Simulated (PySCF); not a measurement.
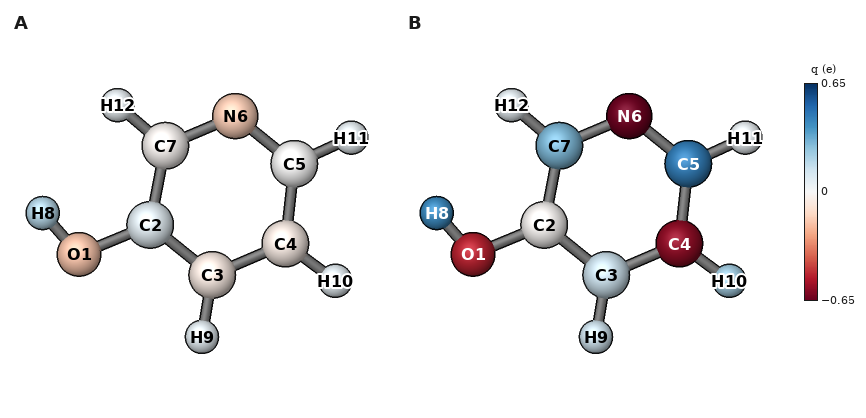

Atomic charges of one calculation by 2 schemes, on one colour scale. The computed structure is the end point of a PBE0-D3(BJ)/def2-SVP optimisation. No frequency run is at hand to confirm it as a minimum. Level of theory: PBE0/pcSseg-1 (PySCF 2.14.0).

The schemes are ESP-fitted, Hirshfeld. Which panel shows which?

A Hirshfeld, B ESP-fitted.

List the charges (e), one line for each set of equivalent atoms.

```json
{"atom": "O1", "Hirshfeld": "−0.18", "ESP-fitted": "−0.50"}
{"atom": "C2", "Hirshfeld": "0.07", "ESP-fitted": "−0.01"}
{"atom": "C3", "Hirshfeld": "−0.05", "ESP-fitted": "0.13"}
{"atom": "C4", "Hirshfeld": "−0.05", "ESP-fitted": "−0.58"}
{"atom": "C5", "Hirshfeld": "0.00", "ESP-fitted": "0.45"}
{"atom": "N6", "Hirshfeld": "−0.16", "ESP-fitted": "−0.64"}
{"atom": "C7", "Hirshfeld": "−0.02", "ESP-fitted": "0.29"}
{"atom": "H8", "Hirshfeld": "0.18", "ESP-fitted": "0.41"}
{"atom": "H9", "Hirshfeld": "0.06", "ESP-fitted": "0.13"}
{"atom": "H10", "Hirshfeld": "0.06", "ESP-fitted": "0.22"}
{"atom": "H11", "Hirshfeld": "0.05", "ESP-fitted": "0.04"}
{"atom": "H12", "Hirshfeld": "0.04", "ESP-fitted": "0.05"}
```

The PBE0/pcSseg-1 NMR shielding run behind this (12 atoms in its input) took 14 s of wall time on one thread (processor not recorded).
